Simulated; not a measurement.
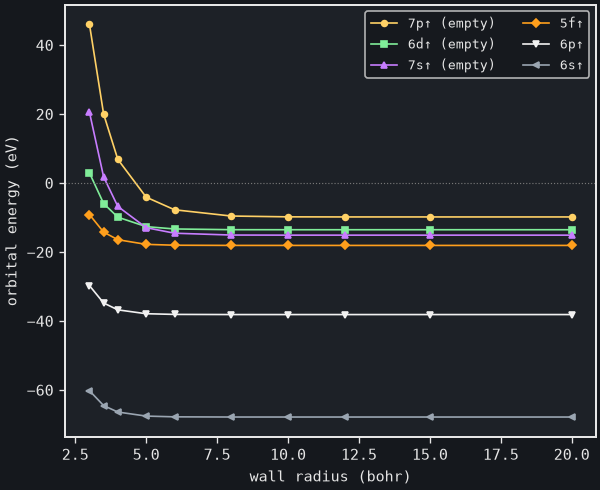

The curium ion Cm²⁺ in the configuration [Rn] 5f8 (high spin). It is put inside a hard spherical wall of varying radius. The calculation used the in-house radial solver at this level: scalar-relativistic Kohn-Sham, PBEsol, spin-polarised, spherical densities, point nucleus. The plot shows the outer orbital energies (spin up).

Question: Describe the level shifts under confinement.

Answer: The levels rise as the wall closes in: 7p↑ goes from −9.83 eV at 20 bohr to 46.0 eV at 3 bohr and passes zero between 5 and 4 bohr. On compression 6d↑ drops below 7s↑ between 5 and 4 bohr; the level of higher l rises less. The fastest to rise is 7p↑ (by 55.9 eV), the slowest 6s↑ (by 7.64 eV): the wall presses hardest on the most extended orbitals.

Run times: 10 timed runs behind this took 0.34 to 0.39 s of wall time each (median 0.38 s), on one thread (processor not recorded).
